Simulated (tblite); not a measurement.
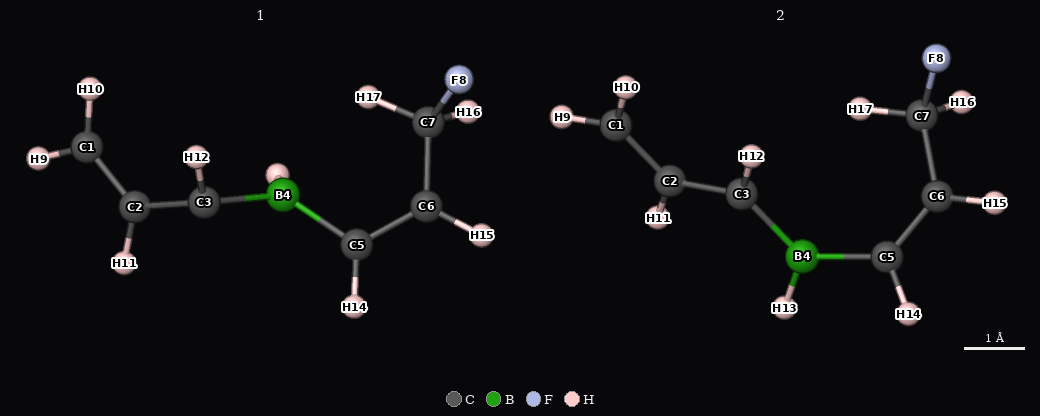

Two geometries of C6H9BF (multiplicity 2), drawn at one scale. One is the start of a relaxation, the other its converged end. A ball-and-stick model, seen at a tilt.

The calculation used GFN2-xTB geometry optimisation, gas phase in tblite. 

Q: Which geometry has the lower energy?

A: Structure 2 is the relaxed one. The atom that moves furthest after the best rigid fit is H13 (2.26 Å). Largest moves by element: H 2.26 Å, B 1.05 Å, F 0.81 Å, C 0.68 Å. Among the contacts that change: C2–C3 1.499 → 1.403 Å, C3–B4 1.580 → 1.521 Å, C1–C2 1.313 → 1.357 Å, C7–H17 1.123 → 1.095 Å. Bond angles that change, for instance: C2–C3–B4 109.2° → 124.4°, B4–C5–C6 115.5° → 128.2°, B4–C5–H14 123.8° → 115.9°. Groups turn about B4–C5 by about 80°. Over 148 geometry steps the energy falls by 1.399 eV.

Time and hardware: the GFN2-xTB geometry optimisation behind this (17 atoms in its input) took 0.87 s of wall time on one thread of Arm Neoverse V1, with a peak memory of 0.18 GiB. The host was shared, so the time is rough.
